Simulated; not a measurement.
A series of calculations on SiH$_{4}$S$_{2}$O

**1. Relaxation**

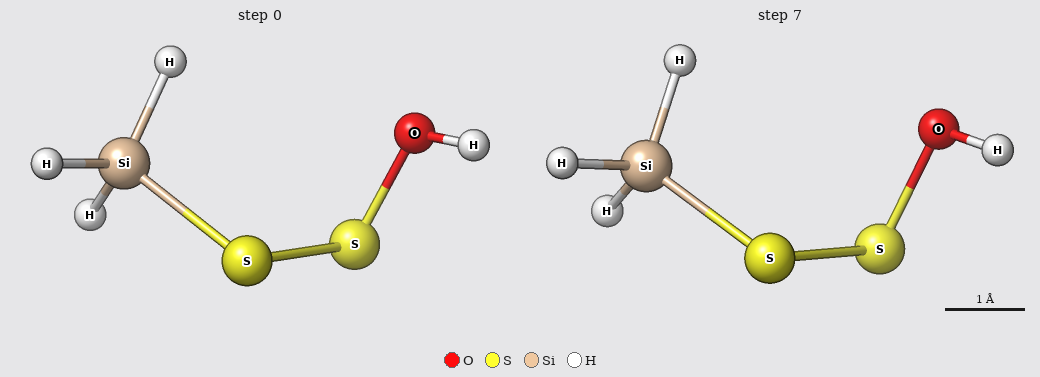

The structure of SiH$_{4}$S$_{2}$O before (left) and after (right) a relaxation, at one scale.

The picture is a ball-and-stick view, seen face on.

The run was meant to prepare an end point of a later path (torsion) calculation, from a guessed geometry; whether the relaxed structure still is that end point isn't judged here.

These are results of an electronic-structure code, RKS B3LYP-D4/STO-3G, not measurements. (no spin polarisation; force threshold 0.015 eV/Å; at most 40 steps)

### Summarise the run.

The largest move after the best rigid fit is that of an H atom, 0.14 Å. Largest moves by element: H 0.14 Å, S 0.10 Å, O 0.08 Å, Si 0.06 Å. Some distances before and after: O–S 1.658 → 1.750 Å, S–S 2.038 → 2.122 Å, H–O 0.965 → 1.035 Å, S–Si 2.172 → 2.145 Å. Among the angles between lasting bonds that change: S–O–H 110.8° → 102.5°, S–Si–H 105.8° → 111.4°, S–Si–H 102.4° → 107.7°. After 6 accepted moves (7 points after the start) the energy has fallen by 0.500 eV. Largest force component: 3.7 eV/Å at the start, 0.012 eV/Å at the end. The line search rejected the trial step at point 3 of the run, counted from 0.

Limits of the set-up: STO-3G is a minimal basis, so the numbers are rough.

**2. Relaxation**

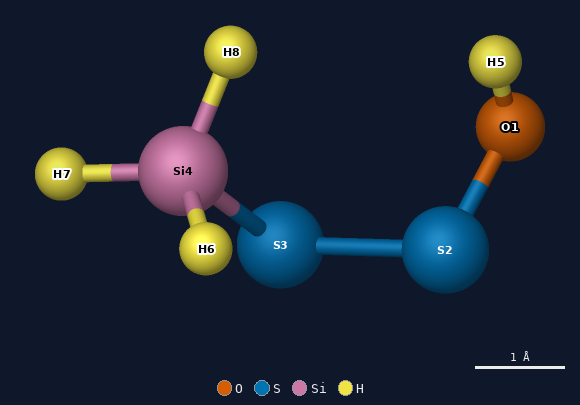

Starting structure of SiH₄S₂O. A ball-and-stick model, seen at a tilt.

The run was meant to prepare an end point of a later path (torsion) calculation, from a guessed geometry; whether the relaxed structure still is that end point isn't judged here.

The calculation used an electronic-structure code, RKS B3LYP-D4/STO-3G.

The input:
```yaml
crystal:
  periodic: [false, false, false]
  atoms:
    - { symbol: O, position_ang: [-1.67831, 1.58184, -0.1473] }
    - { symbol: S, position_ang: [-0.79998, 0.90756, -1.38104] }
    - { symbol: S, position_ang: [1.07331, 0.69136, -0.60742] }
    - { symbol: Si, position_ang: [1.97834, 2.49987, -1.40007] }
    - { symbol: H, position_ang: [-1.63078, 2.54538, -0.1798] }
    - { symbol: H, position_ang: [1.784, 2.45943, -2.84155] }
    - { symbol: H, position_ang: [3.36286, 2.36294, -0.98442] }
    - { symbol: H, position_ang: [1.2674, 3.6068, -0.77524] }
basis:
  gaussian: { orbitals: STO-3G }
hamiltonian:
  xc: b3lyp
  dispersion: d4
relax:
  f_tol: 0.015
  max_steps: 40
```

Run as
```bash
dft run input.yaml --threads 1 --pin off --max-ram 2048MiB --backend cpu --events-out ev --progress --plain --runs-dir out
```

Question: Where does the relaxation end?

Answer: The largest move after the best rigid fit is that of H5, 0.19 Å. Largest moves by element: H 0.19 Å, S 0.17 Å, O 0.16 Å, Si 0.10 Å. Some distances before and after: O1–S2 1.658 → 1.750 Å, S2–S3 2.038 → 2.123 Å, O1–H5 0.965 → 1.037 Å, S3–Si4 2.172 → 2.145 Å. Bond angles that change, for instance: S2–O1–H5 110.8° → 102.4°, S3–Si4–H7 102.4° → 108.4°, S3–Si4–H6 106.4° → 111.8°. The energy falls by 11.9 kcal/mol in 11 geometry steps. The largest force component goes from 3.8 to 0.011 eV/Å. The forces were under the threshold at step 7 (counted from 0), but the run went on from there.

Final geometry:

```xyz
8

O    -1.6213    1.6374   -0.0087
S    -0.9172    0.8227   -1.3885
S     1.0799    0.5621   -0.7171
Si    1.9197    2.4214   -1.3798
H    -1.4774    2.6369   -0.2423
H     1.9113    2.5323   -2.8231
H     3.2845    2.4975   -0.9101
H     1.1773    3.5448   -0.8472
```

The end point in the same view:

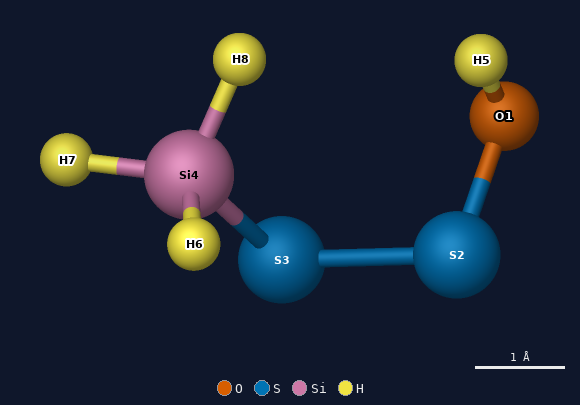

Limits of the set-up: STO-3G is a minimal basis, so the numbers are rough.

**3. Path**

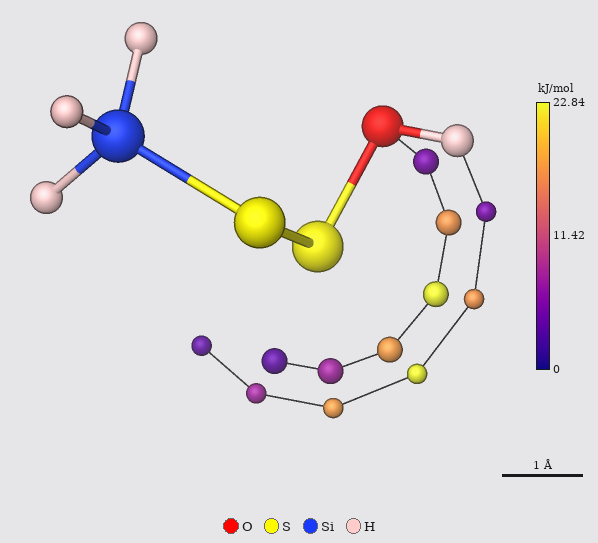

NEB run on SiH4S2O. Images are numbered from 0 (start) to 6 (end). The start is drawn whole; smaller spheres mark the moving atoms (O, H) in the later images, joined by lines and coloured by the energy of the image relative to the start. A ball-and-stick model, seen at a tilt.

Level of theory: RKS B3LYP-D4/STO-3G. Set-up: 5 movable images; climbing image; force threshold 0.05 eV/Å; iteration limit 60; starting path through a guess of the saddle point.

**Describe the path and its energy.**

The motion is a rotation about the S–S bond by about 190°. No bond forms or breaks between the ends. Among the angles between lasting bonds that change up to the highest image: S–S–Si 99.7° → 95.7°, O–S–S 100.5° → 98.0°. The highest point, image 3, lies 22.8 kJ/mol above the start and 19.3 kJ/mol above the end; the end is at +3.5 kJ/mol relative to the start. The band converged in 15 iterations. The largest component of the band force went from 110 to 0.031 eV/Å. The climbing image converged on the top of the path. Its vibrational analysis gives one imaginary mode (63i cm⁻¹), as a transition state must have.

Limits of the set-up: STO-3G is a minimal basis, so the numbers are rough.

The run took 2.6 min on 1 thread of Intel(R) Xeon(R) Processor @ 2.70GHz, on a shared host, peak memory 0.12 GiB.
